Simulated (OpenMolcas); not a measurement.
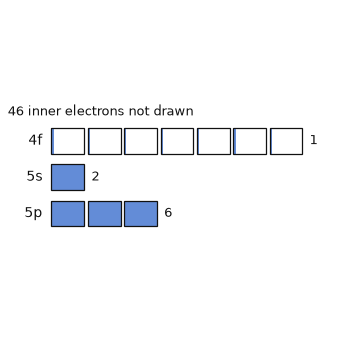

*The outer shells of the leading configuration of the lowest level: a box for each of the 2l + 1 orbitals, shaded by the share of the shell that is filled, with the electron count at the right.*

**Multiconfigurational calculation for Pr⁴⁺ complex**

- system: Pr⁴⁺ with 6 ligands (Cl; octahedron, 2.44 Å), embedded in Cs2ZrCl6 by model potentials and point charges, whose field is part of the energies.
- method: state-averaged SS-CASPT2, IPEA shift 0.25, imaginary shift 0.1 hartree, closed shells 5s 5p of the metal and the valence shells of the ligands correlated, active space 1 electron in the shell 4f, basis ANO-RCC-VDZP on the metal and ANO-RCC-VDZP on the ligands, DKH2 scalar Hamiltonian, spin-orbit coupling by RASSI with atomic mean-field integrals (OpenMolcas)

**Input**
```
&GATEWAY
Basis set
Pr.ANO-RCC-VDZP.
Pr1 0.0 0.0 0.0 Angstrom
End of basis
Basis set
Cl.ANO-RCC-VDZP.
L1 2.440000 0.000000 0.000000 Angstrom
L2 0.000000 2.440000 0.000000 Angstrom
L3 0.000000 0.000000 2.440000 Angstrom
End of basis
Basis set
Cs.EMB-AIMP.Seijo.0s.0s.ECP.Cs2ZrCl6.
PseudoCharge
* 4 symmetry-unique lattice sites within 7.6 angstrom
End of basis
Basis set
Cl.EMB-AIMP.Seijo.0s.0s.ECP.Cs2ZrCl6.
PseudoCharge
* 12 symmetry-unique lattice sites within 7.6 angstrom
End of basis
Basis set
Zr.EMB-AIMP.Seijo.0s.0s.ECP.Cs2ZrCl6.
PseudoCharge
* 6 symmetry-unique lattice sites within 7.6 angstrom
End of basis
Symmetry
XYZ
AngMom=0.0 0.0 0.0
AMFI
RICD
XField
1385 Angstrom 0
* Evjen-weighted lattice charges
&SEWARD
&RASSCF
FileOrb=start.orb
Symmetry=2
Spin=2
nActEl=1 0 0
Inactive=42 39
Ras2=0 7
CIRoot=7 7 1
SDav=7
CIMx=300
Iter=150 100
PrWF=0.3
OrbListing=Nothing
MaxOrb=0
LevShft=1.0
>>> COPY $Project.JobIph JOB001
&RASSI
NrOfJobIphs=1 7
1 2 3 4 5 6 7
IphNames
JOB001
EJob
SpinOrbit
DIPRint=1.0
SOCoupling=1000.0
Subsets=2
Property=9
'ANGMOM' 1 'ANGMOM' 2 'ANGMOM' 3 'MLTPL  1' 1 'MLTPL  1' 2 'MLTPL  1' 3
'AMFI' 1 'AMFI' 2 'AMFI' 3
SOProperty=3
'ANGMOM' 1 'ANGMOM' 2 'ANGMOM' 3
>>> COPY JOB001 $Project.JobIph
&CASPT2
Multistate=7 1 2 3 4 5 6 7
NoMult
Frozen=29 24
IPEA=0.25
Imaginary=0.1
MaxIter=60
WThr=0.0 0.3 0.05
PrWF=0.5
NoMix
```

The file start.orb holds starting orbitals from an earlier step. A driver script formed the levels outside the program, from RASSI's spin-orbit matrix and the CASPT2 energies (for multi-state variants, the effective Hamiltonian), averaged over the components of each term or state. The log and the time are those of the CASPT2 step.

Hardware: 1 thread of Arm Neoverse V1, 24 GiB of memory available, shared host.

Command:
```bash
OMP_NUM_THREADS=1 MOLCAS_MEM=2457 MOLCAS_PROJECT=a pymolcas a.inp > a.log  # once for each step of the input, in one work folder
```

**Output (extracts)**
```
--- CASPT2 ---
Orbital specifications:
      -----------------------

      Symmetry species                           1   2
                                                ag  au
      Frozen orbitals                           29  24
      Inactive orbitals                         13  15
      Active orbitals                            0   7
      Secondary orbitals                        48  40
      Deleted orbitals                           0   0
      Number of basis functions                 90  86
Type of calculation                        SS-CASPT2
      Fock operator                              state-specific
      IPEA shift                                 0.25
      Real shift                                 0.00
      Imaginary shift                            0.10
      The input orbitals will be transformed to quasi-canonical
Reference energy:      -11995.6965416939
      E2 (Non-variational):      -1.2398587892
      Shift correction:          -0.0022118875
      E2 (Variational):          -1.2420706766
      Total energy:          -11996.9386123705
      Residual norm:              0.0000005172
      Reference weight:           0.66589
      Contributions to the CASPT2 correlation energy
      Active & Virtual Only:          0.0000000000
      One Inactive Excited:          -0.0311130364
      Two Inactive Excited:          -1.2087457528
Reference energy:      -11995.6923899985
      E2 (Non-variational):      -1.2403447212
      Shift correction:          -0.0022227030
      E2 (Variational):          -1.2425674242
      Total energy:          -11996.9349574227
      Residual norm:              0.0000009014
      Reference weight:           0.66568
      Contributions to the CASPT2 correlation energy
      Active & Virtual Only:         -0.0000000001
      One Inactive Excited:          -0.0330731026
      Two Inactive Excited:          -1.2072716185
::    CASPT2 Root  1     Total energy: -11996.93861237
::    CASPT2 Root  2     Total energy: -11996.93495742
::    CASPT2 Root  3     Total energy: -11996.93495743
::    CASPT2 Root  4     Total energy: -11996.93495206
::    CASPT2 Root  5     Total energy: -11996.92348970
::    CASPT2 Root  6     Total energy: -11996.92313797
::    CASPT2 Root  7     Total energy: -11996.92348971
```

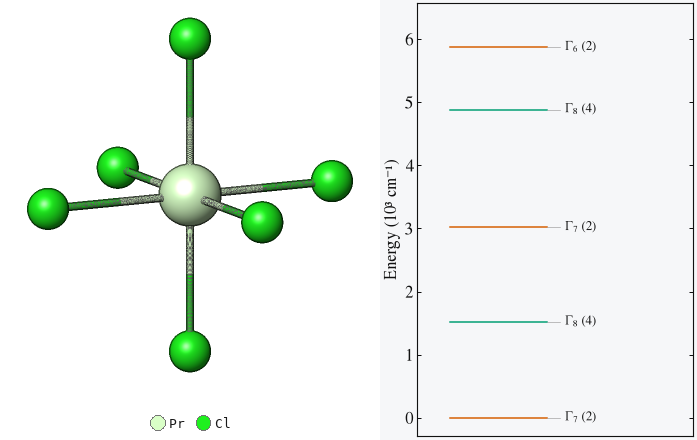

*Pr⁴⁺ (4f) as a dopant in Cs₂ZrCl₆, a cluster with its 6 nearest Cl⁻ at 2.440 Å (octahedron) embedded in model potentials and point charges; the geometry was set, not optimised, and its levels. Labels give the representation in O, Td, D4 or D3 as the site allows (double group for half-integer spin) where it could be assigned and, in brackets, the degeneracy; spin-free states, where drawn, share the zero of the spin-orbit levels.*

The ground level is Γ₇, a Kramers doublet, 100 % from states of spin multiplicity 2, effective J = 2.56, with |mJ| = 3/2 the largest share (82 %). Its principal g values are 1.16, 1.16 and 1.16, isotropic. The next level lies at 1,520 cm⁻¹ (Γ₈). The lowest J multiplet spreads over 1,520 cm⁻¹.

**Key numbers**

| quantity | value |
| --- | --- |
| outcome | converged |
| energy of the lowest spin-free term | −11996.93861 hartree |
| energy of the lowest spin-orbit level | −11996.94463 hartree |
| CASPT2 correlation energy | −1.2421 hartree |
| largest spread among components of a term | 77.2 cm⁻¹ |
| lowest reference weight | 0.666 |
| wall time | 35 s |
| peak memory | 0.6 GiB |

**Remarks**

The components of ²T1, which symmetry makes degenerate, are split by 77 cm⁻¹ in CASPT2. This is an artefact; the levels of such states rest on averages and are uncertain by about as much. Caveats: covalent bonds, ligand orbitals missing from the active space; the geometry is set by hand, with no relaxation.
